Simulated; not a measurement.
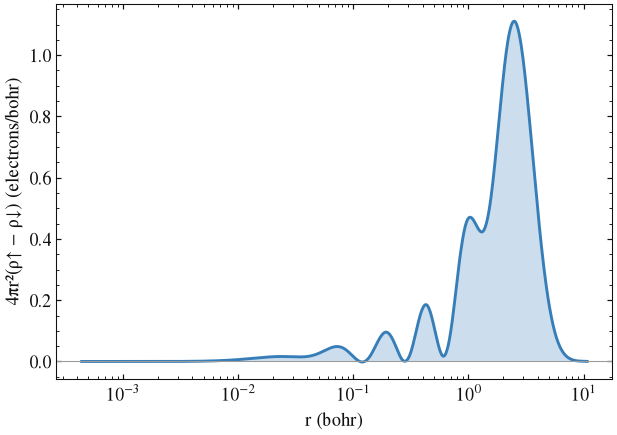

A free Mc atom in the configuration [Rn] 5f14 6d9.5 7s2 7p3.5 (6d: 5 up, 4.5 down, 7p: 3 up, 0.5 down). Computed with the in-house radial solver: scalar-relativistic Kohn-Sham, LDA (Slater exchange, Perdew-Zunger correlation), spin-polarised, spherical densities, point nucleus.

```
Z 115
configuration [Rn] 5f14 6d9.5 7s2 7p3.5 6f0 7d0
relativity scalar-relativistic
functional lda,pz
spin polarised
nucleus point
c 137.035999084
```

The plot shows the radial spin density.

**What does the plot show?**

The curve integrates to 3 unpaired electrons, held by 6d (+0.5) and 7p (+2.5). Its largest value, 1.11 electrons/bohr, lies near r = 2.5 bohr. Regions of the opposite sign are negligible.

Cost: the run behind this took 0.47 s (wall time) on one thread (processor not recorded).
